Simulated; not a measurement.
# The potential across tetragonal CuI monolayer

Tetragonal CuI monolayer between vacuum on both sides (PBE-D3(BJ), 10 × 10 k-points in the plane). The curve is the electrostatic potential energy of an electron, averaged over planes parallel to the surface; zero is the valence edge.

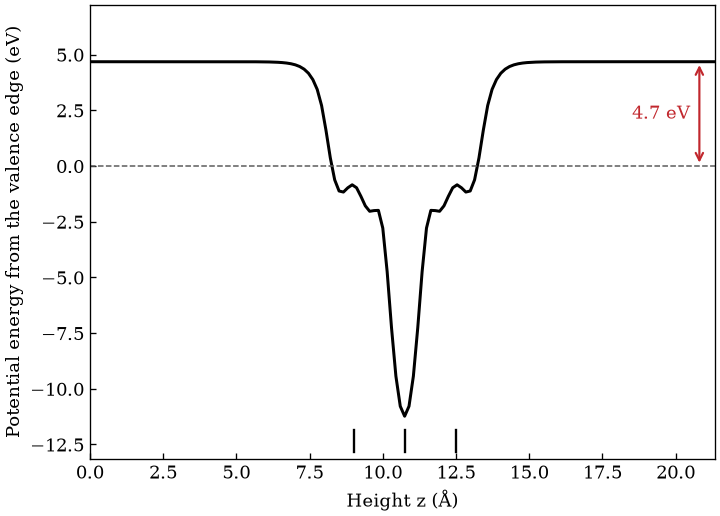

Away from the layers the potential is flat, and its height above the valence edge is the ionisation energy: 4.7 eV on both faces. The ticks at the foot mark the three atomic layers, 3.5 Å from the first to the last. Near the atoms the curve depends on how their cores are smoothed; only its flat parts count here. PBE puts the valence edge too high as a rule, so measured ionisation energies tend to be larger. Whether such a sheet can be made isn't tested here.

Values given without a source come from calculations.

Run time: 40 s on 2 threads of Arm Neoverse V1, shared host (SCF, bands and DOS, PBE-D3(BJ), CuI, 4 atoms, k-mesh 10×10×1, cutoff 420 eV).
